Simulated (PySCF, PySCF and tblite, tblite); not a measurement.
# C₆H₁₁NS: a path driven as rotation about a bond, and NMR exchange

How fast is rotation about a bond in C₆H₁₁NS (`C=CC(=S)N(C)CC`), and when do the exchanging lines merge?

Computed with tblite 0.8.0 (tight binding) and PySCF 2.14.0 (DFT, with response routines of our own); each step states its level. Atoms count from 0 throughout.

## (1) The starting structure

19 atoms, charge 0, multiplicity 1; geometry from: force field or distance geometry start.

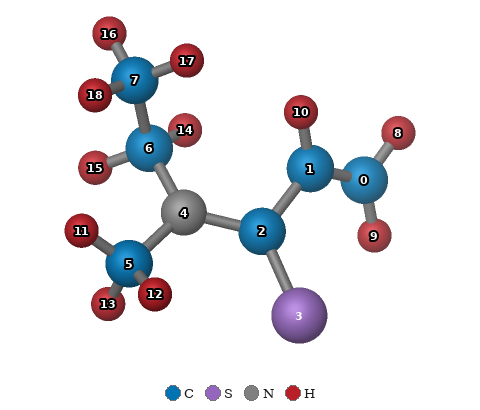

The starting geometry (carbon blue, sulfur purple, nitrogen grey, hydrogen red), atoms numbered.

## (2) GFN2-xTB relaxation, start minimum

The job: settings as JSON, then the geometry in Å.

```
{"job": {"xc": "GFN2-xTB", "basis": "xTB", "kind": "relax"}, "charge": 0, "multiplicity": 1}
C      2.314700     1.177600    -1.639000
C      1.594700     0.808400    -0.573900
C      1.163900    -0.612300    -0.324200
S      2.211200    -1.907200    -0.535500
N     -0.185500    -0.734500     0.095800
C     -0.747900    -2.021500     0.505600
C     -1.177400     0.343500    -0.079200
C     -1.455800     1.066600     1.237800
H      2.617200     2.210900    -1.760500
H      2.591100     0.479700    -2.412100
H      1.322300     1.530100     0.189100
H     -1.566600    -1.860300     1.215400
H     -0.002000    -2.642900     1.016000
H     -1.120500    -2.539400    -0.379500
H     -0.850700     1.069400    -0.827600
H     -2.103500    -0.104500    -0.453700
H     -2.191300     1.864500     1.077500
H     -0.554600     1.501100     1.650300
H     -1.869100     0.380300     1.990400
```

The run is started by

```console
$ OMP_NUM_THREADS=1 python ens_run.py task.json out
```

The driver reads the study from task.json and runs its stages one after another.

Log:

```text
step      E/eV     max force
  0    -669.02344    1.846
  1    -669.14146    1.175
  2    -669.19519    0.985
  3    -669.22706    0.537
  4    -669.24422    0.312
  5    -669.25607    0.289
  6    -669.26445    0.199
  7    -669.26995    0.153
  8    -669.27260    0.112
  9    -669.27474    0.108
 10    -669.27699    0.120
 11    -669.27944    0.153
 12    -669.28163    0.151
 13    -669.28335    0.091
 14    -669.28479    0.094
 15    -669.28613    0.083
 16    -669.28728    0.079
 17    -669.28813    0.064
 18    -669.28878    0.061
 19    -669.28937    0.060
 20    -669.28997    0.067
 21    -669.29052    0.055
 22    -669.29100    0.054
 23    -669.29144    0.065
 24    -669.29189    0.063
 25    -669.29235    0.054
 26    -669.29282    0.057
 27    -669.29337    0.056
 28    -669.29407    0.070
 29    -669.29488    0.077
 30    -669.29563    0.060
 31    -669.29624    0.051
 32    -669.29685    0.064
 33    -669.29765    0.080
 34    -669.29857    0.075
 35    -669.29933    0.061
 36    -669.29983    0.046
 37    -669.30024    0.050
 38    -669.30073    0.057
 39    -669.30134    0.062
 40    -669.30189    0.052
 41    -669.30231    0.048
 42    -669.30270    0.052
 43    -669.30315    0.061
 44    -669.30373    0.067
 45    -669.30443    0.065
 46    -669.30509    0.058
 47    -669.30558    0.057
 48    -669.30592    0.042
 49    -669.30620    0.044
 50    -669.30645    0.039
 51    -669.30671    0.041
 52    -669.30689    0.027
 53    -669.30701    0.023
 54    -669.30708    0.022
 55    -669.30725    0.023
 56    -669.30737    0.025
 57    -669.30748    0.029
 58    -669.30758    0.028
 59    -669.30771    0.024
 60    -669.30788    0.024
 61    -669.30805    0.028
 62    -669.30819    0.029
 63    -669.30834    0.033
 64    -669.30854    0.037
 65    -669.30882    0.039
 66    -669.30910    0.047
 67    -669.30933    0.037
 68    -669.30953    0.038
 69    -669.30977    0.061
 70    -669.31002    0.034
 71    -669.31021    0.026
 72    -669.31032    0.028
 73    -669.31042    0.029
 74    -669.31053    0.023
 75    -669.31071    0.021
 76    -669.31079    0.022
 77    -669.31089    0.021
 78    -669.31098    0.023
 79    -669.31108    0.026
 80    -669.31116    0.022
 81    -669.31124    0.026
 82    -669.31131    0.025
 83    -669.31138    0.020
 84    -669.31145    0.019
 85    -669.31153    0.019
 86    -669.31158    0.022
 87    -669.31163    0.022
 88    -669.31169    0.021
 89    -669.31176    0.025
 90    -669.31185    0.028
 91    -669.31194    0.022
 92    -669.31202    0.020
 93    -669.31208    0.016
 94    -669.31213    0.014
 95    -669.31217    0.014
 96    -669.31220    0.012
 97    -669.31223    0.011
 98    -669.31225    0.011
 99    -669.31227    0.007
100    -669.31228    0.009
101    -669.31229    0.008
102    -669.31230    0.007
103    -669.31231    0.009
104    -669.31232    0.008
105    -669.31233    0.007
106    -669.31234    0.008
107    -669.31236    0.011
108    -669.31237    0.013
109    -669.31240    0.011
110    -669.31242    0.014
111    -669.31245    0.015
112    -669.31248    0.018
113    -669.31253    0.025
114    -669.31259    0.026
115    -669.31266    0.020
116    -669.31271    0.014
117    -669.31274    0.010
118    -669.31276    0.013
119    -669.31278    0.012
120    -669.31279    0.008
121    -669.31280    0.008
122    -669.31281    0.008
123    -669.31282    0.007
124    -669.31282    0.006
125    -669.31283    0.005
126    -669.31283    0.004
127    -669.31284    0.004
128    -669.31284    0.005
129    -669.31284    0.006
130    -669.31285    0.005
131    -669.31286    0.007
132    -669.31287    0.008
133    -669.31287    0.009
134    -669.31288    0.008
135    -669.31291    0.012
136    -669.31294    0.019
137    -669.31299    0.021
138    -669.31304    0.015
139    -669.31308    0.018
140    -669.31311    0.012
141    -669.31314    0.013
142    -669.31323    0.028
143    -669.31329    0.019
144    -669.31337    0.020
145    -669.31344    0.018
146    -669.31347    0.034
147    -669.31356    0.015
148    -669.31360    0.014
149    -669.31367    0.011
150    -669.31369    0.014
151    -669.31374    0.013
152    -669.31378    0.011
153    -669.31380    0.009
154    -669.31381    0.006
155    -669.31382    0.005
156    -669.31383    0.005
157    -669.31383    0.004
158    -669.31383    0.003
```

Hardware: 1 thread of Intel Xeon Platinum 8259CL at 2.50GHz, shared host.

Gain 0.290 eV; displacement 0.27 Å root mean square.

## (3) Relaxed scan, rotation

The job: settings as JSON, then the geometry in Å.

```
{"job": {"xc": "GFN2-xTB", "basis": "xTB", "coordinate": [["t", [1, 2, 4, 5], 0.25], ["t", [1, 2, 4, 6], 0.25], ["t", [3, 2, 4, 5], 0.25], ["t", [3, 2, 4, 6], 0.25]], "kind": "drive"}, "charge": 0, "multiplicity": 1}
C      2.479074     1.064364    -1.581424
C      1.471301     0.839813    -0.747330
C      0.984944    -0.501069    -0.434694
S      2.004287    -1.800845    -0.572079
N     -0.275037    -0.667728     0.002433
C     -0.696717    -1.980513     0.429870
C     -1.280142     0.374050    -0.008961
C     -1.436162     1.036034     1.360069
H      2.847973     2.056723    -1.773287
H      2.965115     0.249742    -2.091938
H      0.997763     1.667158    -0.236147
H     -1.652679    -1.909467     0.941967
H      0.049748    -2.405668     1.102823
H     -0.789527    -2.653674    -0.427058
H     -1.021777     1.119958    -0.763052
H     -2.230538    -0.079048    -0.307277
H     -2.208096     1.799775     1.317224
H     -0.502898     1.498978     1.671214
H     -1.716435     0.300668     2.110185
```

Log:

```text
point  coordinate     E/eV
  0    -68.700     -669.26879
  1    -54.300     -669.15427
  2    -39.800     -668.96467
  3    -24.500     -668.75736
  4     -8.600     -668.60722
  5      7.800     -668.61100
  6     23.700     -668.75438
  7     38.800     -668.94909
  8     53.500     -669.13470
  9     68.000     -669.25956
 10     82.300     -669.31211
 11     96.600     -669.29058
```

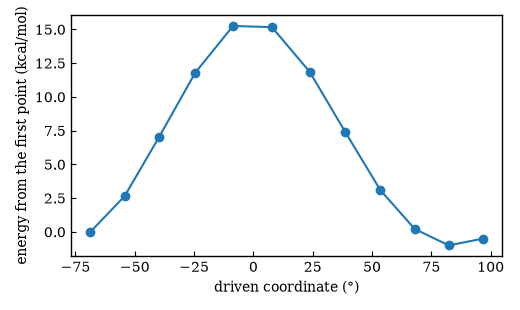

Energy along the scan.

## (4) Nudged elastic band, leg 1

Changed since step 3:

```diff
@@ -1,2 +1,2 @@
-{"job": {"xc": "GFN2-xTB", "basis": "xTB", "coordinate": [["t", [1, 2, 4, 5], 0.25], ["t", [1, 2, 4, 6], 0.25], ["t", [3, 2, 4, 5], 0.25], ["t", [3, 2, 4, 6], 0.25]], "kind": "drive"}, "charge": 0, "multiplicity": 1}
+{"job": {"xc": "GFN2-xTB", "basis": "xTB", "kind": "neb"}, "charge": 0, "multiplicity": 1}
 C      2.479074     1.064364    -1.581424
```

Log:

```text
image   E - E0 / eV
  0       0.0000
  1       0.1400
  2       0.5227
  3       0.7260
  4       0.3368
  5       0.0640
  6      -0.0043
```

Hardware: 1 thread of Intel Xeon Platinum 8259CL at 2.50GHz, shared host.

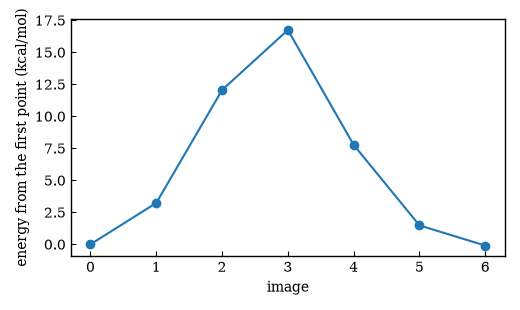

Energy along the band.

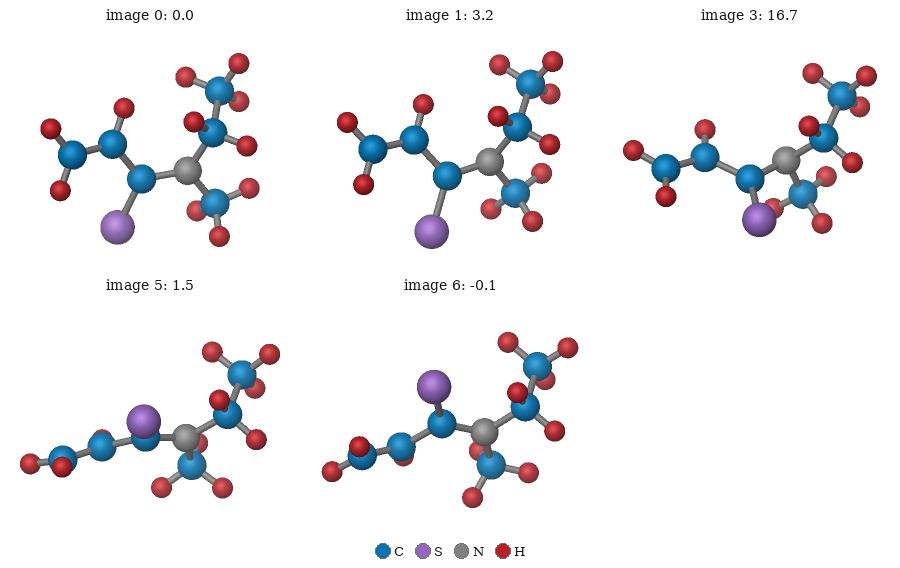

Images along the band, with energies in kcal/mol.

## (5) Saddle search, leg 1

The job: settings as JSON, then the geometry in Å.

```
{"job": {"xc": "GFN2-xTB", "basis": "xTB", "kind": "saddle"}, "charge": 0, "multiplicity": 1}
C      2.891156     0.772012    -1.463515
C      1.918168     0.551807    -0.579695
C      0.744258    -0.249964    -0.838954
S      0.447520    -0.981471    -2.276878
N     -0.158063    -0.311576     0.247501
C     -0.228528    -1.641757     0.822427
C     -1.468966     0.260195    -0.047176
C     -2.011835     0.947003     1.200626
H      3.722024     1.419416    -1.243857
H      2.871841     0.304745    -2.434597
H      1.937080     1.010152     0.400402
H     -0.797233    -1.595756     1.748436
H      0.781064    -1.985308     1.044730
H     -0.707284    -2.362770     0.143869
H     -1.340455     1.003552    -0.839096
H     -2.174309    -0.502301    -0.407747
H     -2.919553     1.494019     0.961617
H     -1.269925     1.643937     1.581870
H     -2.236958     0.224064     1.980038
```

Log:

```text
step      E/eV     max force
  0    -668.58784   0.0440
  1    -668.59096   0.0617
  2    -668.59261   0.1225
  3    -668.59214   0.0278
  4    -668.59355   0.0397
  5    -668.59470   0.0395
  6    -668.59566   0.0250
  7    -668.59638   0.0694
  8    -668.59611   0.0094
  9    -668.59656   0.0233
 10    -668.59687   0.0217
 11    -668.59704   0.0158
 12    -668.59706   0.0017
lowest wavenumbers (cm-1): -127.5 53.3 78.8 157.9 181.0 188.3
```

Point group C1; 1 imaginary mode, 128i cm⁻¹, carried by C5, S3, C1, C6. Steps downhill from it reached both ends.

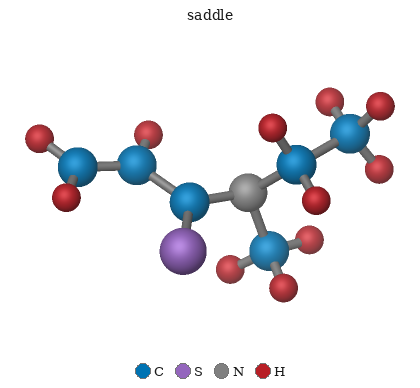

The saddle point.

## (6) Saddle search, other pyramid

The job: settings as JSON, then the geometry in Å.

```
{"job": {"xc": "GFN2-xTB", "basis": "xTB", "kind": "saddle"}, "charge": 0, "multiplicity": 1}
C      2.912714     0.704284    -1.569783
C      1.961374     0.572308    -0.645109
C      0.771803    -0.229458    -0.813660
S      0.447158    -1.072797    -2.182729
N     -0.100101    -0.225754     0.304255
C     -0.629655     1.104536     0.555376
C      0.536387    -0.820773     1.478058
C     -0.496493    -1.252445     2.509994
H      3.785649     1.311240    -1.405453
H      2.833330     0.200309    -2.519517
H      2.033496     1.073796     0.310613
H     -1.413361     1.035746     1.305893
H     -1.064386     1.486549    -0.367733
H      0.143114     1.805460     0.899772
H      1.083096    -1.702642     1.130995
H      1.262664    -0.127982     1.932169
H     -0.011221    -1.846288     3.280214
H     -1.266115    -1.854520     2.034150
H     -0.965604    -0.395446     2.985133
```

Log:

```text
step      E/eV     max force
  0    -668.41076   0.5480
  1    -668.46692   0.2619
  2    -668.48627   0.0985
  3    -668.48857   0.0511
  4    -668.48917   0.0404
  5    -668.48885   0.0513
  6    -668.48921   0.0082
  7    -668.48923   0.0054
  8    -668.48924   0.0014
lowest wavenumbers (cm-1): -125.7 49.4 70.2 155.5 172.7 190.8
```

Point group C1; 1 imaginary mode, 126i cm⁻¹, carried by C5, S3, C1, C6. It was not shown to link both ends.

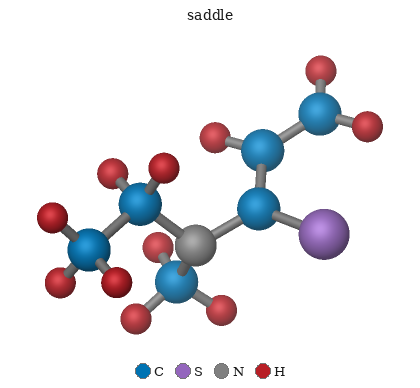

The saddle point.

## (7) Shieldings, start: BP86/pcSseg-1 in methanol

The job: settings as JSON, then the geometry in Å.

```
{"job": {"kind": "nmr", "xc": "BP86", "basis": "pcSseg-1", "solvent": "methanol", "pop": false}, "charge": 0, "multiplicity": 1}
C      2.479074     1.064364    -1.581424
C      1.471301     0.839813    -0.747330
C      0.984944    -0.501069    -0.434694
S      2.004287    -1.800845    -0.572079
N     -0.275037    -0.667728     0.002433
C     -0.696717    -1.980513     0.429870
C     -1.280142     0.374050    -0.008961
C     -1.436162     1.036034     1.360069
H      2.847973     2.056723    -1.773287
H      2.965115     0.249742    -2.091938
H      0.997763     1.667158    -0.236147
H     -1.652679    -1.909467     0.941967
H      0.049748    -2.405668     1.102823
H     -0.789527    -2.653674    -0.427058
H     -1.021777     1.119958    -0.763052
H     -2.230538    -0.079048    -0.307277
H     -2.208096     1.799775     1.317224
H     -0.502898     1.498978     1.671214
H     -1.716435     0.300668     2.110185
```

Log:

```text
coarse grid: 16024 points
cycle   1  E = -688.0136981831  dE =  7.634e-01  |g| = 5.897e-01  |ddm| = 4.000e+00
cycle   2  E = -687.8691317528  dE =  1.446e-01  |g| = 9.690e-01  |ddm| = 1.549e+00
cycle   3  E = -688.0857520552  dE = -2.166e-01  |g| = 3.104e-01  |ddm| = 1.098e+00
cycle   4  E = -688.1097064706  dE = -2.395e-02  |g| = 6.953e-02  |ddm| = 3.799e-01
cycle   5  E = -688.1107383992  dE = -1.032e-03  |g| = 3.217e-02  |ddm| = 8.808e-02
cycle   6  E = -688.1109750680  dE = -2.367e-04  |g| = 9.229e-03  |ddm| = 3.707e-02
cycle   7  E = -688.1109942309  dE = -1.916e-05  |g| = 3.448e-03  |ddm| = 1.137e-02
cycle   8  E = -688.1109966727  dE = -2.442e-06  |g| = 1.085e-03  |ddm| = 3.217e-03
final grid: 149080 points
cycle   9  E = -688.1790861424  dE = -7.138e-05  |g| = 7.726e-03  |ddm| = 5.395e-02
cycle  10  E = -688.1790427853  dE =  4.336e-05  |g| = 1.441e-02  |ddm| = 2.001e-02
cycle  11  E = -688.1790985209  dE = -5.574e-05  |g| = 3.528e-03  |ddm| = 1.642e-02
cycle  12  E = -688.1791015794  dE = -3.058e-06  |g| = 5.671e-04  |ddm| = 3.329e-03
cycle  13  E = -688.1791016330  dE = -5.361e-08  |g| = 3.173e-04  |ddm| = 7.102e-04
cycle  14  E = -688.1791016576  dE = -2.460e-08  |g| = 8.963e-05  |ddm| = 3.532e-04
cycle  15  E = -688.1791016597  dE = -2.086e-09  |g| = 3.066e-05  |ddm| = 1.254e-04
cycle  16  E = -688.1791016598  dE = -1.869e-10  |g| = 1.118e-05  |ddm| = 3.148e-05
converged SCF energy = -688.1791016598

GIAO shielding tensors (ppm)
atom      isotropic    diamagn.    paramagn.     s11        s22        s33       span
  0 C       44.884     252.092    -207.208    -59.083     31.663    162.072    221.155
  1 C       43.609     256.360    -212.752    -65.255     45.178    150.903    216.158
  2 C      -10.940     254.046    -264.987   -117.772    -17.990    102.942    220.714
  3 S      222.681    1060.102    -837.421   -196.053    197.751    666.347    862.400
  4 N       71.042     332.434    -261.391    -66.300    114.618    164.809    231.109
  5 C      135.157     246.222    -111.064    116.843    124.060    164.569     47.726
  6 C      129.185     249.056    -119.871    105.737    118.100    163.719     57.982
  7 C      166.642     248.926     -82.284    148.958    167.002    183.965     35.006
  8 H       25.673      28.477      -2.804     23.418     25.416     28.186      4.768
  9 H       24.761      31.839      -7.078     20.679     24.054     29.551      8.871
 10 H       24.526      33.961      -9.435     20.749     22.834     29.994      9.244
 11 H       28.338      30.227      -1.890     23.655     28.695     32.663      9.008
 12 H       27.776      30.168      -2.392     23.226     27.434     32.668      9.442
 13 H       28.055      29.339      -1.285     23.886     25.877     34.401     10.514
 14 H       27.610      32.857      -5.248     23.877     28.089     30.863      6.987
 15 H       28.049      31.207      -3.157     23.677     27.876     32.595      8.918
 16 H       30.577      28.647       1.930     26.760     26.988     37.983     11.223
 17 H       30.390      31.723      -1.333     26.088     29.914     35.167      9.079
 18 H       30.157      30.572      -0.415     25.745     29.757     34.969      9.223
```

Run time: 40 s. Hardware: 1 thread of Intel Xeon Platinum 8259CL at 2.50GHz, shared host; peak memory 0.88 GiB.

In short: HOMO -5.03 eV, LUMO -2.54 eV; dipole 6.90 D.

## (8) Shieldings, saddle of leg 1: BP86/pcSseg-1 in methanol

The job: settings as JSON, then the geometry in Å.

```
{"job": {"kind": "nmr", "xc": "BP86", "basis": "pcSseg-1", "solvent": "methanol", "pop": false}, "charge": 0, "multiplicity": 1}
C      2.912714     0.704284    -1.569783
C      1.961374     0.572308    -0.645109
C      0.771803    -0.229458    -0.813660
S      0.447158    -1.072797    -2.182729
N     -0.100101    -0.225754     0.304255
C     -0.218960    -1.553289     0.884499
C     -1.391658     0.372048    -0.029649
C     -2.139566     0.811286     1.221661
H      3.785649     1.311240    -1.405453
H      2.833330     0.200309    -2.519517
H      2.033496     1.073796     0.310613
H     -0.755778    -1.478889     1.827098
H      0.781000    -1.937703     1.082899
H     -0.743445    -2.255268     0.221766
H     -1.185366     1.250718    -0.648049
H     -2.011205    -0.321195    -0.620604
H     -3.002871     1.406734     0.936136
H     -1.488676     1.413866     1.849736
H     -2.488897    -0.042236     1.795889
```

Log:

```text
coarse grid: 16024 points
cycle   1  E = -687.9864154799  dE =  7.101e-01  |g| = 5.710e-01  |ddm| = 4.038e+00
cycle   2  E = -687.8969893195  dE =  8.943e-02  |g| = 8.386e-01  |ddm| = 1.314e+00
cycle   3  E = -688.0677411897  dE = -1.708e-01  |g| = 1.703e-01  |ddm| = 7.674e-01
cycle   4  E = -688.0738898472  dE = -6.149e-03  |g| = 7.636e-02  |ddm| = 2.409e-01
cycle   5  E = -688.0753967057  dE = -1.507e-03  |g| = 2.447e-02  |ddm| = 1.002e-01
cycle   6  E = -688.0755371623  dE = -1.405e-04  |g| = 8.233e-03  |ddm| = 3.675e-02
cycle   7  E = -688.0755518418  dE = -1.468e-05  |g| = 4.060e-03  |ddm| = 1.152e-02
cycle   8  E = -688.0755565906  dE = -4.749e-06  |g| = 1.006e-03  |ddm| = 4.433e-03
final grid: 149080 points
cycle   9  E = -688.1435779268  dE = -6.358e-05  |g| = 7.675e-03  |ddm| = 4.918e-02
cycle  10  E = -688.1435349211  dE =  4.301e-05  |g| = 1.400e-02  |ddm| = 1.934e-02
cycle  11  E = -688.1435885157  dE = -5.359e-05  |g| = 3.822e-03  |ddm| = 1.712e-02
cycle  12  E = -688.1435931327  dE = -4.617e-06  |g| = 4.166e-04  |ddm| = 4.259e-03
cycle  13  E = -688.1435931607  dE = -2.791e-08  |g| = 2.745e-04  |ddm| = 7.205e-04
cycle  14  E = -688.1435931787  dE = -1.800e-08  |g| = 9.944e-05  |ddm| = 3.510e-04
cycle  15  E = -688.1435931812  dE = -2.564e-09  |g| = 2.185e-05  |ddm| = 9.793e-05
cycle  16  E = -688.1435931813  dE = -1.089e-10  |g| = 7.767e-06  |ddm| = 2.644e-05
converged SCF energy = -688.1435931813

GIAO shielding tensors (ppm)
atom      isotropic    diamagn.    paramagn.     s11        s22        s33       span
  0 C       31.409     253.281    -221.872    -76.377      3.538    167.065    243.443
  1 C       32.810     249.928    -217.118    -65.283     40.171    123.543    188.826
  2 C      -84.544     258.771    -343.316   -264.502    -75.233     86.102    350.604
  3 S     -328.553    1059.614   -1388.167  -1285.399   -553.739    853.479   2138.878
  4 N      136.198     326.611    -190.413     53.043    158.435    197.118    144.075
  5 C      135.291     248.614    -113.323     92.488    135.436    177.948     85.460
  6 C      121.411     248.829    -127.418     81.895    122.649    159.689     77.794
  7 C      165.491     247.386     -81.896    145.357    165.471    185.644     40.287
  8 H       24.994      27.427      -2.433     23.401     24.893     26.687      3.286
  9 H       23.826      32.012      -8.186     20.792     22.442     28.244      7.452
 10 H       24.762      32.701      -7.939     20.916     23.322     30.048      9.132
 11 H       28.553      31.649      -3.096     24.614     27.669     33.375      8.761
 12 H       29.231      30.971      -1.740     24.833     27.388     35.472     10.639
 13 H       29.215      31.142      -1.927     25.091     28.411     34.144      9.053
 14 H       28.986      32.748      -3.762     24.399     29.020     33.539      9.141
 15 H       28.852      32.029      -3.178     23.773     29.953     32.830      9.057
 16 H       30.463      27.933       2.529     26.593     27.630     37.166     10.573
 17 H       30.741      30.785      -0.044     26.739     28.732     36.752     10.013
 18 H       30.017      30.117      -0.100     26.048     29.441     34.563      8.515
```

Wall time 40 s (1 thread of Intel Xeon Platinum 8259CL at 2.50GHz, shared host); peak memory 0.83 GiB.

In short: HOMO -5.27 eV, LUMO -3.72 eV; dipole 2.69 D.

(Continued in part 2 of 2.)
